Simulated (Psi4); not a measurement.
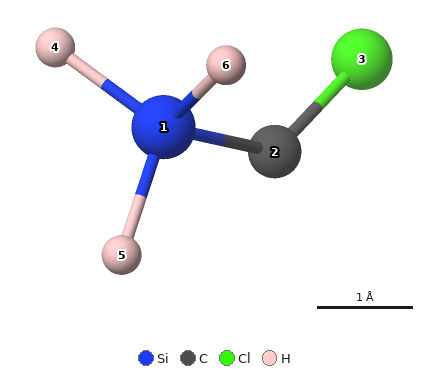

The structure (ball-and-stick view, seen at a tilt; atoms are numbered from 1 in the order of the input).

# Excited-state calculation, with input and output: CH$_{3}$ClSi

CH$_{3}$ClSi, multiplicity 3, computed with TDHF/3-21G, UHF (Psi4 1.11).

The geometry comes from this level: GFN2-xTB.

Log
```
=> Loading Basis Set <=

    Name: 3-21G
    Role: ORBITAL
    Keyword: BASIS

         ---------------------------------------------------------
                                   SCF
                              UHF Reference
                        1 Threads,   1525 MiB Core
         ---------------------------------------------------------

  ==> Geometry <==

    Molecular point group: c1
    Full point group: C1

    Geometry (in Angstrom), charge = 0, multiplicity = 3:

       Center              X                  Y                   Z               Mass
    ------------   -----------------  -----------------  -----------------  -----------------
         SI          -0.309313218083     1.531382795501    -0.646714977368    27.976926534650
         C           -0.539013218083    -0.145357204499     0.074015022632    12.000000000000
         CL           0.455586781917    -1.345627204499     0.564165022632    34.968852682000
         H            0.398536781917     1.472052795501    -1.933764977368     1.007825032230
         H           -1.666343218083     2.036492795501    -0.821064977368     1.007825032230
         H            0.464536781917     2.401152795501     0.251135022632     1.007825032230

  Running in c1 symmetry.

  Rotational constants: A =      1.66372  B =      0.09467  C =      0.09236 [cm^-1]
  Rotational constants: A =  49877.07113  B =   2838.06090  C =   2768.91278 [MHz]
  Nuclear repulsion =  122.645176864362483

  Charge       = 0
  Multiplicity = 3
  Electrons    = 40
  Nalpha       = 21
  Nbeta        = 19

  ==> Algorithm <==

  SCF Algorithm Type is DIRECT.
  DIIS enabled.
  MOM disabled.
  Fractional occupation disabled.
  Guess Type is SAD.
  Energy threshold   = 1.00e-06
  Density threshold  = 1.00e-06
  Integral threshold = 1.00e-12

  ==> Primary Basis <==

  Basis Set: 3-21G
    Blend: 3-21G
    Number of shells: 25
    Number of basis functions: 41
    Number of Cartesian functions: 41
    Spherical Harmonics?: false
    Max angular momentum: 1

   => Loading Basis Set <=

    Name: (3-21G AUX)
    Role: JKFIT
    Keyword: DF_BASIS_SCF

  Starting with a DF guess...

  ==> Integral Setup <==

  DFHelper Memory: AOs need 0.008 GiB; user supplied 1.118 GiB.
  SCF_SUBTYPE=INCORE selected. In-core MEM_DF algorithm will be used.
  Using in-core AOs.

  ==> MemDFJK: Density-Fitted J/K Matrices <==

    J tasked:                   Yes
    K tasked:                   Yes
    wK tasked:                   No
    Memory [MiB]:              1144
    Algorithm:                 Core
    Schwarz Cutoff:           1E-12
    Mask sparsity (%):       4.9970
    Fitting Condition:        1E-10

   => Auxiliary Basis Set <=

  Basis Set: (3-21G AUX)
    Blend: DEF2-UNIVERSAL-JKFIT
    Number of shells: 119
    Number of basis functions: 459
    Number of Cartesian functions: 459
    Spherical Harmonics?: false
    Max angular momentum: 4

  Minimum eigenvalue in the overlap matrix is 2.4121337844E-02.
  Reciprocal condition number of the overlap matrix is 6.6984764964E-03.
    Using symmetric orthogonalization.

  ==> Pre-Iterations <==

  SCF Guess: Superposition of Atomic Densities via on-the-fly atomic UHF (no occupation information).

   -------------------------
    Irrep   Nso     Nmo
   -------------------------
     A         41      41
   -------------------------
    Total      41      41
   -------------------------

  ==> Iterations <==

                           Total Energy        Delta E     RMS |[F,P]|

   @DF-UHF iter SAD:  -783.43662879865838   -7.83437e+02   0.00000e+00
   @DF-UHF iter   1:  -783.90887734388718   -4.72249e-01   4.43412e-03 ADIIS/DIIS
   @DF-UHF iter   2:  -783.95604260846073   -4.71653e-02   1.92203e-03 ADIIS/DIIS
   @DF-UHF iter   3:  -783.96531132998291   -9.26872e-03   8.37407e-04 ADIIS/DIIS
   @DF-UHF iter   4:  -783.96758310107816   -2.27177e-03   3.59395e-04 ADIIS/DIIS
   @DF-UHF iter   5:  -783.96805913300750   -4.76032e-04   1.40006e-04 ADIIS/DIIS
   @DF-UHF iter   6:  -783.96813573714167   -7.66041e-05   4.69193e-05 DIIS
   @DF-UHF iter   7:  -783.96814357830317   -7.84116e-06   1.54530e-05 DIIS
   @DF-UHF iter   8:  -783.96814444128927   -8.62986e-07   4.81984e-06 DIIS
   @DF-UHF iter   9:  -783.96814453568061   -9.43913e-08   1.42086e-06 DIIS
   @DF-UHF iter  10:  -783.96814454327921   -7.59860e-09   4.36157e-07 DIIS

  DF guess converged.

  ==> DirectJK: Integral-Direct J/K Matrices <==

    J tasked:                  Yes
    K tasked:                  Yes
    wK tasked:                  No
    Integrals threads:           1
    Screening Type:           CSAM
    Screening Cutoff:        1E-12
    Incremental Fock:           No

   @UHF iter  11:  -783.96827539006586   -7.83968e+02   1.85899e-06 DIIS
   @UHF iter  12:  -783.96827539574224   -5.67638e-09   5.00778e-07 DIIS
  Energy and wave function converged.

  ==> Post-Iterations <==

   @Spin Contamination Metric:   2.104360014E-02
   @S^2 Expected:                2.000000000E+00
   @S^2 Observed:                2.021043600E+00
   @S   Expected:                1.000000000E+00
   @S   Observed:                1.000000000E+00

    Orbital Energies [Eh]
    ---------------------

    Alpha Occupied:

       1A   -104.127188     2A    -68.317589     3A    -11.261611
       4A    -10.527610     5A     -7.990121     6A     -7.988143
       7A     -7.987360     8A     -6.129992     9A     -4.225975
      10A     -4.225391    11A     -4.225283    12A     -1.216279
      13A     -0.901901    14A     -0.728397    15A     -0.589125
      16A     -0.585282    17A     -0.569874    18A     -0.504510
      19A     -0.496947    20A     -0.395069    21A     -0.373658

    Alpha Virtual:

      22A      0.147323    23A      0.190556    24A      0.212303
      25A      0.250431    26A      0.320878    27A      0.422176
      28A      0.466446    29A      0.470693    30A      0.567209
      31A      0.730154    32A      0.789704    33A      0.790952
      34A      0.859954    35A      0.964028    36A      0.974571
      37A      1.155690    38A      1.329963    39A      1.338747
      40A      1.369331    41A      1.745856

    Beta Occupied:

       1A   -104.125614     2A    -68.318429     3A    -11.214302
       4A    -10.525888     5A     -7.992417     6A     -7.982796
       7A     -7.982561     8A     -6.131185     9A     -4.227176
      10A     -4.226943    11A     -4.226805    12A     -1.169315
      13A     -0.804121    14A     -0.675226    15A     -0.530234
      16A     -0.513264    17A     -0.507649    18A     -0.484681
      19A     -0.473695

    Beta Virtual:

      20A      0.099776    21A      0.100607    22A      0.164438
      23A      0.221785    24A      0.269572    25A      0.289803
      26A      0.343794    27A      0.429199    28A      0.467055
      29A      0.473373    30A      0.594058    31A      0.737780
      32A      0.804240    33A      0.806569    34A      0.865087
      35A      1.105643    36A      1.121990    37A      1.193777
      38A      1.339644    39A      1.349249    40A      1.375915
      41A      1.817344

    Final Occupation by Irrep:
              A
    DOCC [    19 ]
    SOCC [     2 ]
    NA   [    21 ]
    NB   [    19 ]

  @UHF Final Energy:  -783.96827539574224

   => Energetics <=

    Nuclear Repulsion Energy =            122.6451768643624831
    One-Electron Energy =               -1327.7473371835258149
    Two-Electron Energy =                 421.1338849234211921
    Total Energy =                       -783.9682753957422392

  UHF NO Occupations:
  HONO-2 :   19  A 1.9942112
  HONO-1 :   20  A 1.0000000
  HONO-0 :   21  A 1.0000000
  LUNO+0 :   22  A 0.0057888
  LUNO+1 :   23  A 0.0023717
  LUNO+2 :   24  A 0.0011507
  LUNO+3 :   25  A 0.0007973

Computation Completed

Properties will be evaluated at   0.000000,   0.000000,   0.000000 [a0]

Properties computed using the SCF density matrix

 Multipole Moments:

 ------------------------------------------------------------------------------------
     Multipole            Electronic (a.u.)      Nuclear  (a.u.)        Total (a.u.)
 ------------------------------------------------------------------------------------

 L = 1.  Multiply by 2.5417464519 to convert [e a0] to [Debye]
 Dipole X            :          1.1640674           -1.1768434           -0.0127760
 Dipole Y            :         -6.2865396            6.8053796            0.5188401
 Dipole Z            :          2.6563855           -2.8776921           -0.2213066
 Magnitude           :                                                    0.5642117

 ------------------------------------------------------------------------------------

	total time  =          2 seconds =       0.03 minutes

******************************************************************************************
**********                               WARNING                                **********
**********       The names of excited state variables changed between 1.5       **********
**********     and 1.6. For a quick solution, remove the symmetry specifier     **********
**********   from the variable name. For full details, see 'Notes on Psivars'   **********
**********                        in the documentation.                         **********
******************************************************************************************

         ---------------------------------------------------------
                         TDSCF excitation energies
         ---------------------------------------------------------

  ==> Options <==

     Residual threshold  : 1.0000e-04
     Initial guess       : denominators
     Reference           : UHF
     Solver type         : RPA (Hamiltonian)

  ==> Requested Excitations <==

      4 singlet states with A symmetry

  ==> Seeking the lowest 4 singlet states with A symmetry

                        Generalized Hamiltonian Solver

  ==> Options <==

    Max number of iterations        = 60
    Eigenvector tolerance           = 1.0000e-04
    Max number of expansion vectors = 800

  => Iterations <=
                              Max[D[value]]     Max[|R|]   # vectors
  HamiltonianSolver iter   1:   3.28918e-01  2.38926e-01     16
  HamiltonianSolver iter   2:   4.73901e-02  1.07047e-01     24
  HamiltonianSolver iter   3:   1.26352e-02  7.52540e-02     32
  HamiltonianSolver iter   4:   2.65109e-03  2.75468e-02     40
  HamiltonianSolver iter   5:   3.62632e-04  1.11270e-02     48
  HamiltonianSolver iter   6:   5.72238e-05  6.45363e-03     56
  HamiltonianSolver iter   7:   7.76922e-06  1.76610e-03     64
  HamiltonianSolver iter   8:   7.23672e-07  7.51308e-04     72
  HamiltonianSolver iter   9:   1.13597e-07  2.77795e-04     80
  HamiltonianSolver iter  10:   1.41398e-08  9.63731e-05     86      Converged

******************************************************************************************
**********                               WARNING                                **********
**********  Length-gauge rotatory strengths are **NOT** gauge-origin invariant  **********
******************************************************************************************

                                    Excitation Energy         Total Energy        Oscillator Strength             Rotatory Strength
     #   Sym: GS->ES (Trans)        au              eV              au          au (length)    au (velocity)    au (length)    au (velocity)
    ---- -------------------- --------------- --------------- --------------- --------------- --------------- --------------- ---------------
     1        A->A (1 A)       0.24038         6.54095        -783.72790       0.0000          0.0082         -0.0000          0.0000
     2        A->A (1 A)       0.26653         7.25273        -783.70174       0.0007          0.0104          0.0000          0.0000
     3        A->A (1 A)       0.27654         7.52516        -783.69173       0.0295          0.0449          0.0000          0.0001
     4        A->A (1 A)       0.28394         7.72631        -783.68434       0.0166          0.0184          0.0000         -0.0000

Contributing excitations and de-excitations
Only contributions with abs(coeff) > 1.00e-01 will be printed:

Excited State    1 (1 A):   0.24038 au   189.55 nm f = 0.0000
Alpha orbitals:
  Sums of squares: Xssq =  9.544165e-01; Yssq =  1.459899e-03; Xssq - Yssq =  9.529566e-01
     18a (a) ->  25a (a)   -0.101098 ( 1.022%)
     21a (a) ->  22a (a)    0.654615 (42.852%)
     21a (a) ->  23a (a)    0.426490 (18.189%)
     21a (a) ->  25a (a)    0.540286 (29.191%)
     21a (a) ->  26a (a)   -0.115856 ( 1.342%)
Beta orbitals:
  Sums of squares: Xssq =  4.881507e-02; Yssq =  1.771630e-03; Xssq - Yssq =  4.704344e-02
     15a (b) ->  21a (b)   -0.114070 ( 1.301%)
     19a (b) ->  21a (b)    0.138793 ( 1.926%)

Excited State    2 (1 A):   0.26653 au   170.95 nm f = 0.0007
Alpha orbitals:
  Sums of squares: Xssq =  9.834588e-01; Yssq =  1.766022e-03; Xssq - Yssq =  9.816927e-01
     20a (a) ->  22a (a)   -0.650382 (42.300%)
     20a (a) ->  23a (a)   -0.449087 (20.168%)
     20a (a) ->  25a (a)   -0.555431 (30.850%)
     20a (a) ->  26a (a)    0.129341 ( 1.673%)
Beta orbitals:
  Sums of squares: Xssq =  1.978917e-02; Yssq =  1.481910e-03; Xssq - Yssq =  1.830726e-02

Excited State    3 (1 A):   0.27654 au   164.76 nm f = 0.0295
Alpha orbitals:
  Sums of squares: Xssq =  2.635092e-02; Yssq =  1.894891e-03; Xssq - Yssq =  2.445603e-02
Beta orbitals:
  Sums of squares: Xssq =  9.780439e-01; Yssq =  2.499918e-03; Xssq - Yssq =  9.755440e-01
     13a (b) ->  20a (b)   -0.159796 ( 2.553%)
     15a (b) ->  20a (b)    0.584173 (34.126%)
     15a (b) ->  23a (b)    0.131037 ( 1.717%)
     16a (b) ->  20a (b)   -0.136329 ( 1.859%)
     19a (b) ->  20a (b)   -0.725279 (52.603%)
     19a (b) ->  23a (b)   -0.123927 ( 1.536%)

Excited State    4 (1 A):   0.28394 au   160.47 nm f = 0.0166
Alpha orbitals:
  Sums of squares: Xssq =  8.616177e-02; Yssq =  8.344386e-04; Xssq - Yssq =  8.532733e-02
     21a (a) ->  23a (a)   -0.180132 ( 3.245%)
     21a (a) ->  25a (a)   -0.178374 ( 3.182%)
Beta orbitals:
  Sums of squares: Xssq =  9.164752e-01; Yssq =  1.802576e-03; Xssq - Yssq =  9.146727e-01
     13a (b) ->  21a (b)    0.139239 ( 1.939%)
     15a (b) ->  21a (b)   -0.558021 (31.139%)
     15a (b) ->  24a (b)   -0.152323 ( 2.320%)
     16a (b) ->  21a (b)    0.133080 ( 1.771%)
     19a (b) ->  21a (b)    0.702151 (49.302%)
     19a (b) ->  24a (b)    0.169078 ( 2.859%)

******************************************************************************************
**********                               WARNING                                **********
**********       The names of excited state variables changed between 1.5       **********
**********     and 1.6. For a quick solution, remove the symmetry specifier     **********
**********   from the variable name. For full details, see 'Notes on Psivars'   **********
**********                        in the documentation.                         **********
******************************************************************************************
```

Standard output
```
E = -783.968275396
```

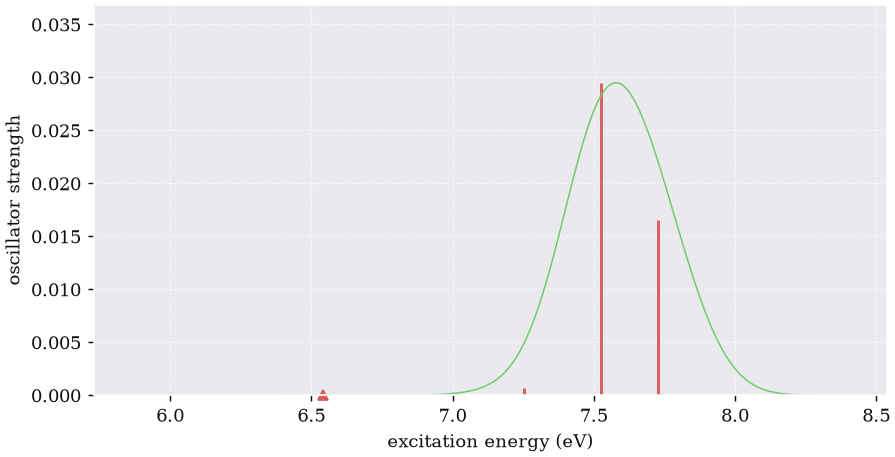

Computed excitations as sticks (degenerate states added up, dark ones marked on the axis), with a Gaussian envelope of 0.35 eV full width at half maximum, scaled to the tallest. Of the 4 states the lowest lies at 6.54 eV (f = 0.000); the strongest line is at 7.53 eV, or 165 nm (f = 0.029).

This output came from the following input.

The input (calc.py)
```python
import psi4

psi4.set_memory(1600000000)
psi4.set_num_threads(1)
psi4.core.set_output_file('run.log', False)

geom = psi4.geometry("""
0 3
Si    -0.109980     0.539700    -0.228010
C     -0.339680    -1.137040     0.492720
Cl     0.654920    -2.337310     0.982870
H      0.597870     0.480370    -1.515060
H     -1.467010     1.044810    -0.402360
H      0.663870     1.409470     0.669840
symmetry c1
""")

psi4.set_options({
    'basis': '3-21G',
    'reference': 'uhf',
    'scf_type': 'direct',
    'tdscf_states': 4,
    'tdscf_tda': False,
})

result, w = psi4.energy('td-hf', return_wfn=True)
print('E =', round(result, 9))
```

Launch command:
```bash
python calc.py
```

Results in brief

| quantity | value |
| --- | --- |
| outcome | converged |
| total energy | −783.968275 hartree |
| basis functions | 41 |
| ⟨S²⟩ | 2.021 |
| dipole moment | 1.43 D |
| lowest excitation | 6.54 eV |
| hardware | 1 thread of AMD EPYC (Zen 3), 16 GiB of memory available, shared host |
| wall time | 7.5 s |
| peak memory | 0.19 GiB |
